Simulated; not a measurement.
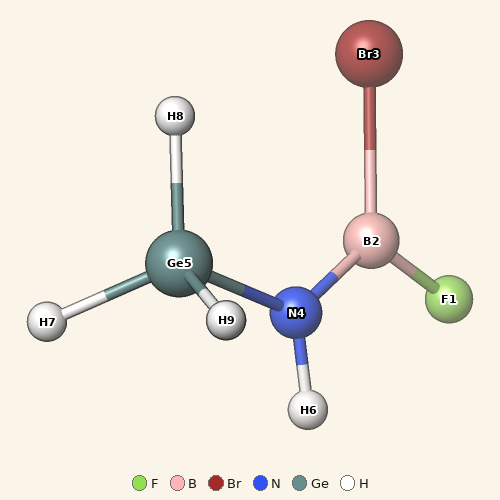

The system is BBrFGeH4N, SMILES FB(Br)[NH][GeH3]; the picture shows the reference structure. Coordinates scanned: (1) dihedral F1–B2–N4–Ge5; (2) dihedral B2–N4–Ge5–H7. Nothing is relaxed (all other coordinates rigid). The scan uses a 12 × 13 grid. Points are written as (first, second). Energies are in kcal/mol, from the lowest grid point. The calculation used an electronic-structure code, RKS PBE0-D4/def2-SVP.

Its coordinates:

```json
{"atom": "F", "x (Å)": "-0.5663", "y (Å)": "1.6201", "z (Å)": "2.2073"}
{"atom": "B", "x (Å)": "-0.3602", "y (Å)": "0.5364", "z (Å)": "1.4639"}
{"atom": "Br", "x (Å)": "-0.5504", "y (Å)": "-1.1717", "z (Å)": "2.3481"}
{"atom": "N", "x (Å)": "-0.0245", "y (Å)": "0.6585", "z (Å)": "0.1153"}
{"atom": "Ge", "x (Å)": "0.3253", "y (Å)": "-0.6156", "z (Å)": "-1.1911"}
{"atom": "H", "x (Å)": "0.0356", "y (Å)": "1.6244", "z (Å)": "-0.2004"}
{"atom": "H", "x (Å)": "-0.7044", "y (Å)": "-0.4285", "z (Å)": "-2.3186"}
{"atom": "H", "x (Å)": "0.2149", "y (Å)": "-1.9948", "z (Å)": "-0.5442"}
{"atom": "H", "x (Å)": "1.7395", "y (Å)": "-0.3500", "z (Å)": "-1.7351"}
```

Range: dihedral F1–B2–N4–Ge5 from −180 to 150°; dihedral B2–N4–Ge5–H7 from 30 to 210°.

> What landscape does the calculation give?

The lowest grid point is at (−180°, 60°). Some other grid points that lie below all their computed neighbours, which need not make them true minima: (−180°, 180°) (0.017 kcal/mol higher); (0°, 120°) (0.50 kcal/mol higher). The energy also falls towards the edge at (0°, 30°) (0.6 kcal/mol above the lowest) and (0°, 210°) (0.7 kcal/mol above the lowest), where a further well may lie outside the range. The highest grid point, (90°, 180°), lies 19.3 kcal/mol above the lowest.

```
dihedral B2–N4–Ge5–H7 ↓, dihedral F1–B2–N4–Ge5 →  −180  −150  −120   −90   −60  −30    0   30    60    90   120  150
                                             210   0.3   4.5  13.6  19.2  14.2  4.8  0.7  4.8  14.0  19.2  13.7  4.3
                                             195   0.1   4.4  13.7  19.3  14.2  4.9  0.7  4.9  14.1  19.3  13.8  4.3
                                             180   0.0   4.3  13.7  19.3  14.2  5.0  0.7  4.9  14.2  19.3  13.7  4.3
                                             165   0.1   4.2  13.7  19.2  14.1  4.9  0.7  4.9  14.2  19.3  13.7  4.4
                                             150   0.2   4.2  13.6  19.1  13.9  4.8  0.6  4.7  14.1  19.2  13.5  4.4
                                             135   0.4   4.2  13.5  19.1  13.8  4.6  0.5  4.6  13.9  19.1  13.5  4.4
                                             120   0.5   4.3  13.4  19.0  13.8  4.6  0.5  4.6  13.8  19.0  13.5  4.3
                                             105   0.4   4.4  13.4  19.1  13.9  4.6  0.5  4.6  13.8  19.0  13.6  4.2
                                              90   0.2   4.4  13.5  19.2  14.1  4.8  0.6  4.7  13.9  19.1  13.7  4.2
                                              75   0.0   4.3  13.6  19.2  14.2  4.9  0.6  4.9  14.1  19.2  13.7  4.3
                                              60   0.0   4.3  13.7  19.3  14.2  5.0  0.7  4.9  14.2  19.3  13.8  4.3
                                              45   0.1   4.2  13.7  19.2  14.1  4.9  0.7  4.9  14.2  19.3  13.7  4.5
                                              30   0.3   4.2  13.7  19.2  14.0  4.9  0.6  4.8  14.1  19.2  13.6  4.5
```

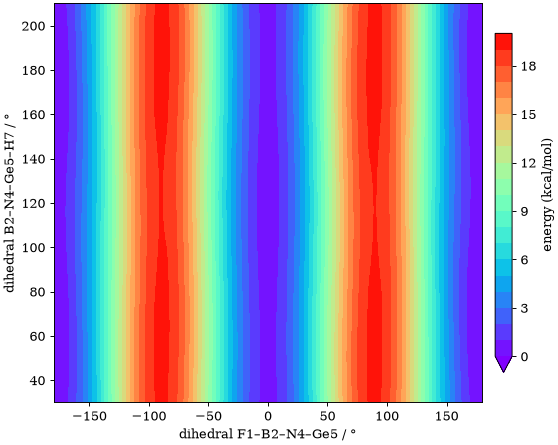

Drawn: filled contours. Between grid points the surface is interpolated.

The whole map (156 points run) took 24 min on 1 thread of Arm Neoverse V2 (shared host).
